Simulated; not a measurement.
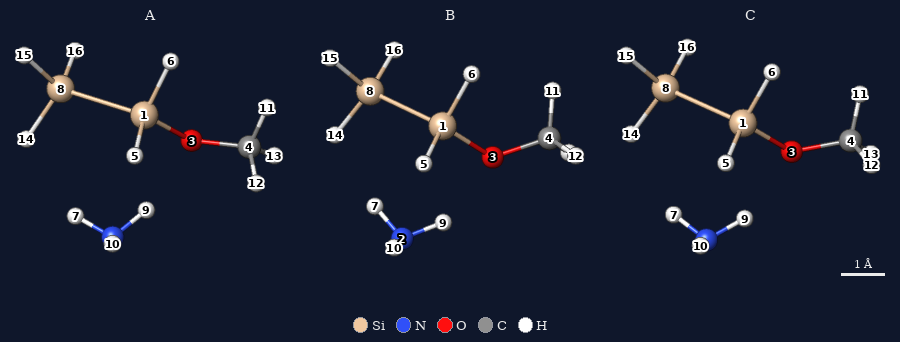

3 geometries from one relaxation of CH₁₁NOSi₂, in shuffled order. The picture is a ball-and-stick view, seen face on.

The run was meant to prepare an end point of a later path (reaction) calculation, from a guessed geometry; whether the relaxed structure still is that end point isn't judged here.

Theory: RKS LDA/def2-SVP. (no spin polarisation; force threshold 0.03 eV/Å; at most 50 steps)

Order the frames from highest to lowest energy.

B, C, A. They are steps 0, 7, 18, at +7.57 kJ/mol, +2.00 kJ/mol relative to the last. The largest move after the best rigid fit is that of H12, 0.79 Å. Largest moves by element: H 0.79 Å, O 0.49 Å, Si 0.29 Å, N 0.25 Å, C 0.23 Å. Near-neighbour distances that change, for instance: Si1–Si8 2.251 → 2.326 Å, Si1–H5 1.507 → 1.512 Å, N2–H7 1.025 → 1.029 Å. Among the angles between lasting bonds that change: Si1–Si8–H14 116.1° → 113.3°, Si1–O3–C4 123.0° → 120.6°, O3–Si1–Si8 111.6° → 109.5°. Among other motions, groups turn about Si1–O3 by about 45°. The energy falls by 7.57 kJ/mol in 15 accepted moves (18 points after the start). The largest force component goes from 0.87 to 0.024 eV/Å. The line search rejected the trial steps at points 3, 11, 16 of the run, counted from 0. The forces were under the threshold at step 12 (counted from 0), but the run went on from there. The run took 38 s on 4 threads of Arm Neoverse N1, with other jobs on the host, peak memory 0.18 GiB.
